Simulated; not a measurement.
Run report: InClF2, single-point calculation

The run: single-point calculation of InClF2. Method and program: BLYP/def2-SVP, RKS, core potentials def2-SVP.

The geometry comes from this level: PBE0-D4/def2-TZVP.

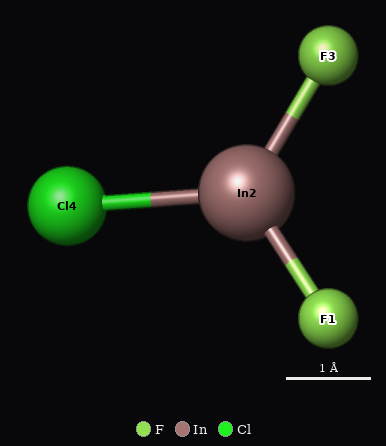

**Figure 1.** The structure (ball-and-stick view, seen at a tilt; atoms are numbered from 1 in the order of the input). Sticks mark near contacts.

Input
```yaml
crystal:
  periodic: [false, false, false]
  atoms:
    - {symbol: F, position_ang: [0.588200, 0.614600, 1.749600]}
    - {symbol: In, position_ang: [0.046700, -0.040500, 0.025100]}
    - {symbol: F, position_ang: [0.831500, -1.720700, -0.482100]}
    - {symbol: Cl, position_ang: [-1.410900, 1.086300, -1.312800]}
basis:
  gaussian: {orbitals: def2-SVP}
hamiltonian: {xc: {name: BLYP}}
accuracy: high
output: {orbitals: {seedname: orbitals}}
```

Machine: 1 thread of Arm Neoverse V2, 24 GiB of memory available, shared host.

Run as:
```bash
dft run molecule.yaml --threads 1 --pin off --max-ram 3480MiB --events-out events.jsonl --progress --plain --runs-dir runs
```

Output
```
Functional definition: BLYP
  name "BLYP"
  parameter beta = 0.0042
  parameter a = 0.04918
  parameter b = 0.132
  parameter c = 0.2533
  parameter d = 0.349
  exchange = b88_x(beta = beta)
  correlation = lyp_c(a = a, b = b, c = c, d = d)
1486 factors; integrals over basis functions are off by at most 3.0e-9 eV
mean field evaluation 1: about -23116.2327 eV, gradient 6.0e1 eV
mean field evaluation 2: about -23039.9280 eV, gradient 2.1e2 eV
mean field evaluation 4: about -23121.8278 eV, gradient 1.6e1 eV
mean field evaluation 8: about -23122.5373 eV, gradient 7.3e-1 eV
mean field evaluation 16: about -23122.5385 eV, gradient 3.4e-5 eV
mean field -23122.53852133 eV, -849.7376176392 hartree, gradient 2.4e-8 eV, S^2 0.000000; 0 other end points of the search recorded, 0 dependent functions left out
reference -23122.53857220 eV, -849.7376195089 hartree; 28, 28 occupied and 44, 44 virtual orbitals, 1486 factors
Total energy: -23122.53857220 eV, -849.7376195089 hartree
```

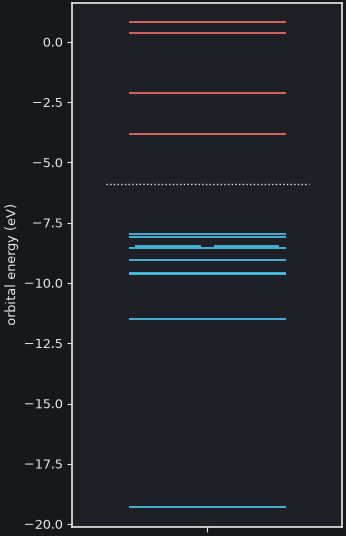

**Figure 2.** Orbital energies near the frontier; the dotted line parts filled from empty levels, and levels within 0.02 eV of each other stand side by side. Highest filled −7.97 eV, lowest empty −3.80 eV, 4.17 eV apart.

Key numbers

- outcome: converged
- total energy: −849.737620 hartree
- basis functions: 72
- SCF solution under orbital rotations: stable
- HOMO: −7.97 eV
- LUMO: −3.80 eV
- wall time: 3.9 s
- peak memory: 0.18 GiB
